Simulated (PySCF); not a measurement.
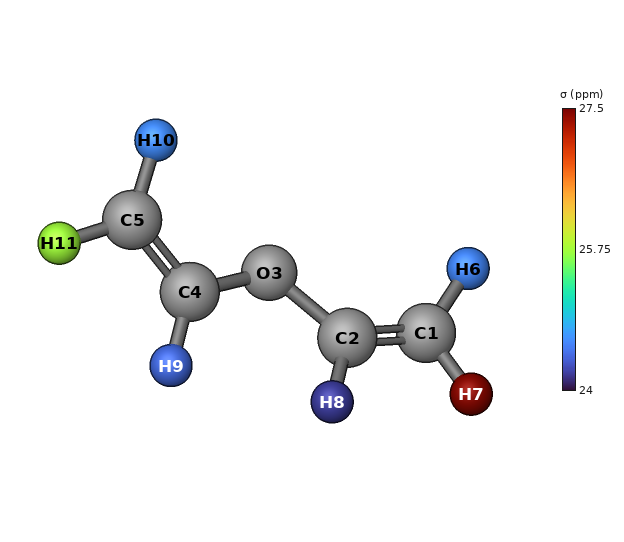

Atoms are coloured by their isotropic NMR shieldings (H only, the others grey). Geometry: a distorted geometry made from a computed GFN2-xTB structure, not a minimum. Level of theory: GIAO PBE0/pcSseg-1 NMR shielding, non-relativistic, gas phase (PySCF 2.14.0).

**Which H atom is the most shielded (lowest chemical shift)?**

H7 (27.42 ppm).

**Which H atom is the least shielded (highest chemical shift)?**

H8 (24.22 ppm).

**How wide is the range of H shifts?**

3.20 ppm.

List the isotropic NMR shieldings of the H atoms.

| atom | σ (ppm) |
| --- | --- |
| H6 | 24.61 |
| H7 | 27.42 |
| H8 | 24.22 |
| H9 | 24.45 |
| H10 | 24.64 |
| H11 | 25.74 |

The PBE0/pcSseg-1 NMR shielding run behind this (11 atoms in its input) took 7.2 s of wall time on one thread (processor not recorded).
